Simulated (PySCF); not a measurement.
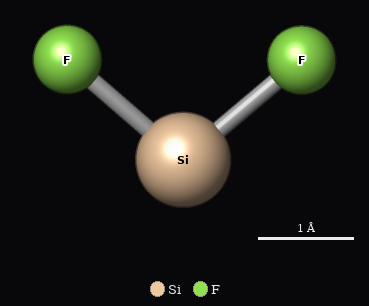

*The structure as given in the input (ball-and-stick view, seen on its broad side).*

Bond lengths as drawn: F–Si 1.62 to 1.64 Å.

SiF₂: geometry relaxation

SiF₂, computed with RKS PBE0-D4/def2-TZVP, density fitting (PySCF 2.14.0).

## Log
```
relax step 1: E = -13308.008959 eV, largest force component 1.1696 eV/A
relax step 2: E = -13308.033973 eV, largest force component 0.2860 eV/A
relax step 3: E = -13308.035227 eV, largest force component 0.0550 eV/A
relax step 4: E = -13308.035295 eV, largest force component 0.0203 eV/A
relax step 5: E = -13308.035309 eV, largest force component 0.0063 eV/A
```

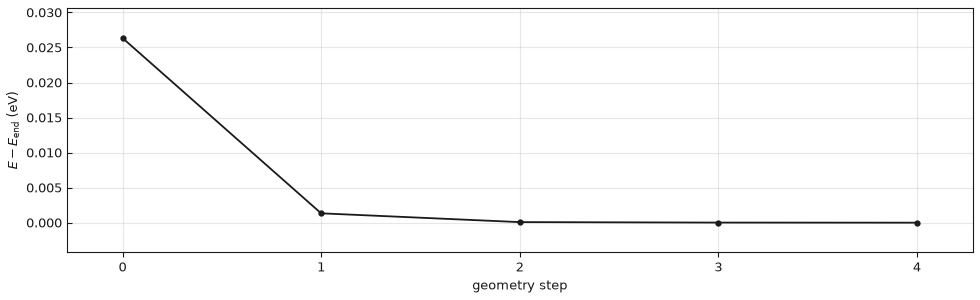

*Progress of the relaxation, step by step (the first geometry is step 0 here and step 1 in the log).*

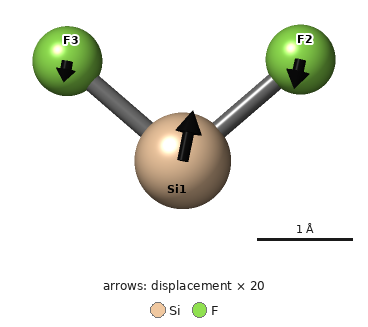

*The starting structure with the displacements as black arrows, magnified 20 times (ball-and-stick view, seen at a tilt). The two geometries are laid on each other by the best rigid fit.*

The energy falls by 0.026 eV in 4 geometry steps. The largest force component goes from 1.2 to 0.0063 eV/Å. The atom that moves furthest after the best rigid fit is Si1 (0.027 Å). By element the largest moves are Si 0.027 Å, F 0.016 Å. Among the contacts that change: Si1–F2 1.635 → 1.601 Å, Si1–F3 1.621 → 1.602 Å. Among the angles that change: F2–Si1–F3 98.4° → 100.6°. (Atoms are counted from 1 in the order of the input.)

```
Total energy -13308.035309 eV, <S^2> 0.0000
```

## Trajectory as extended XYZ (Å, eV, eV/Å), 5 frames, from step=1 to step=5
```
3
Properties=species:S:1:pos:R:3:forces:R:3 step=1 energy=-13308.00896
Si   -1.3707   -1.6336    0.0393    1.1696  -0.2681  -0.2840
F     0.1066   -1.9296    0.6752   -0.9123   0.1894  -0.2570
F    -0.9896   -1.7842   -1.5287   -0.2586   0.0805   0.5398
3
Properties=species:S:1:pos:R:3:forces:R:3 step=2 energy=-13308.03397
Si   -1.3437   -1.6399    0.0267   -0.2860   0.0600  -0.0306
F     0.0821   -1.9188    0.6807    0.2419  -0.0489   0.0718
F    -1.0015   -1.7759   -1.5303    0.0442  -0.0109  -0.0440
3
Properties=species:S:1:pos:R:3:forces:R:3 step=3 energy=-13308.03523
Si   -1.3587   -1.6500    0.0062    0.0495  -0.0081   0.0479
F     0.0712   -1.9064    0.6851   -0.0550   0.0091  -0.0292
F    -0.9759   -1.7747   -1.5430    0.0070  -0.0017  -0.0195
3
Properties=species:S:1:pos:R:3:forces:R:3 step=4 energy=-13308.03529
Si   -1.3479   -1.6458    0.0119   -0.0050   0.0005  -0.0203
F     0.0844   -1.9265    0.6698    0.0125  -0.0024   0.0105
F    -0.9838   -1.7655   -1.5434   -0.0071   0.0020   0.0077
3
Properties=species:S:1:pos:R:3:forces:R:3 step=5 energy=-13308.03531
Si   -1.3452   -1.6436    0.0047   -0.0063   0.0012  -0.0044
F     0.0856   -1.9295    0.6642    0.0061  -0.0012   0.0007
F    -0.9825   -1.7646   -1.5505    0.0007   0.0002   0.0017
```

The run was set up as follows.

## Input file
```python
import json, numpy as np
from pyscf import gto, scf, dft, mp, cc
EV, BOHR = 27.211386245988, 0.529177210903
mol = gto.M(atom="""
Si -1.370715 -1.633624 0.039341
F 0.106566 -1.929645 0.675221
F -0.989578 -1.784155 -1.528663
""", basis="def2-tzvp", charge=0, spin=0, max_memory=8670, verbose=0)
def mean_field(mol, dm=None):
    mf = dft.RKS(mol, xc="pbe0").density_fit()
    mf.conv_tol = 1e-9; mf.grids.level = 4
    mf.kernel(dm0=dm)
    if not mf.converged: mf = mf.newton().run(mf.mo_coeff, mf.mo_occ)
    assert mf.converged
    return mf
def d4(mol):
    from pyscf.dispersion.dftd4 import DFTD4Dispersion
    real = gto.M(atom=[(mol.atom_pure_symbol(i), mol.atom_coord(i)) for i in range(3)], unit='B', charge=mol.charge, spin=None, basis='def2-svp', verbose=0)
    r = DFTD4Dispersion(real, xc="pbe0", atm=True).get_dispersion(grad=True); return r["energy"], r["gradient"]
def energy_and_gradient(mol, dm=None):
    mf = mean_field(mol, dm); e, g = d4(mol)
    return mf, (mf.e_tot + e) * EV, (mf.nuc_grad_method().kernel()[:3] + g) * EV / BOHR
out = {}
# rational-function steps on a BFGS-updated Hessian; the first Hessian (eV/A^2) comes from GFN2-xTB
H = np.load("h0.npy"); x = mol.atom_coords(unit="A").ravel(); dm = old = None; trust = 0.2; steps = []
for it in range(90):
    mol.set_geom_(x.reshape(-1, 3), unit="A"); mf, e, g = energy_and_gradient(mol, dm); g = g.ravel(); dm = mf.make_rdm1()
    print(f"relax step {it + 1}: E = {e:.6f} eV, largest force component {abs(g).max():.4f} eV/A", flush=True); steps.append([e, x.reshape(-1, 3).tolist(), (-g).reshape(-1, 3).tolist()])
    if abs(g).max() < 0.008: out['converged'] = True; break
    if old is not None:
        s, z = x - old[0], g - old[1]
        if s @ z > 1e-8: H = H + np.outer(z, z) / (s @ z) - np.outer(H @ s, H @ s) / (s @ H @ s)
        trust = max(0.03, trust / 2) if e > old[2] + 1e-4 else min(0.35, trust * 1.3)
    w, V = np.linalg.eigh(H); w = np.maximum(abs(w), 0.08); f = V.T @ g; M = np.diag(np.append(w, 0.0)); M[-1, :-1] = M[:-1, -1] = f
    dx = V @ (-f / (w - np.linalg.eigvalsh(M)[0])); big = np.linalg.norm(dx.reshape(-1, 3), axis=1).max(); dx *= min(1, trust / big)
    old = (x, g, e); x = x + dx
out.update(energy=e, forces=steps[-1][2], positions=steps[-1][1], steps=steps)
out['s2'] = mf.spin_square()[0]; out['nelec'] = mol.nelec
print(f"Total energy {out['energy']:.6f} eV, <S^2> {out['s2']:.4f}")
json.dump(out, open("out.json", "w"), default=float)
```

Run as:
```bash
OMP_NUM_THREADS=4 python run.py
```

## Summary

| quantity | value |
| --- | --- |
| outcome | converged |
| total energy | −13308.0353 eV |
| largest force (length of the vector) at the end | 0.008 eV/Å |
| hardware | 4 threads of Intel Xeon @ 2.50GHz, 180 GiB of memory available, shared host |
| wall time | 32 s (CPU time 1.7 min) |
| peak memory | 0.95 GiB |
